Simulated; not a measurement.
# Structure: 1T-GeS₂ monolayer

1T-GeS₂ monolayer; a = 3.409 Å in the plane. Cell and atoms were relaxed with r²SCAN with D4 dispersion.

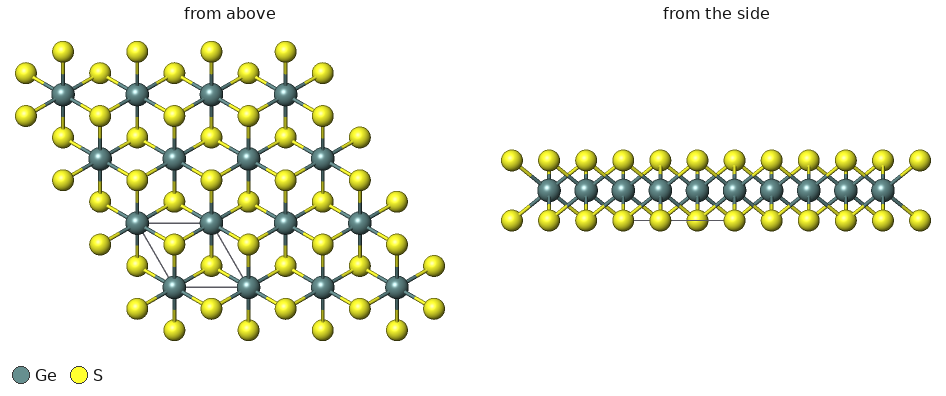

From bottom to top the planes hold S, Ge, S, and the layer measures 2.76 Å from the lowest to the highest nuclei. Each Ge has six S neighbours, 2.40 Å away, at the corners of a regular octahedron. Seen from above, the upper and lower neighbours of Ge show at different places, turned by about 60°, which tells the octahedron from a prism.

Run time: 28 s on 4 threads of Intel Xeon Platinum 8488C (Sapphire Rapids), shared host (cell relaxation, r2SCAN-D4, GeS2, 3 atoms, k-mesh 12×12×1, cutoff 500 eV).
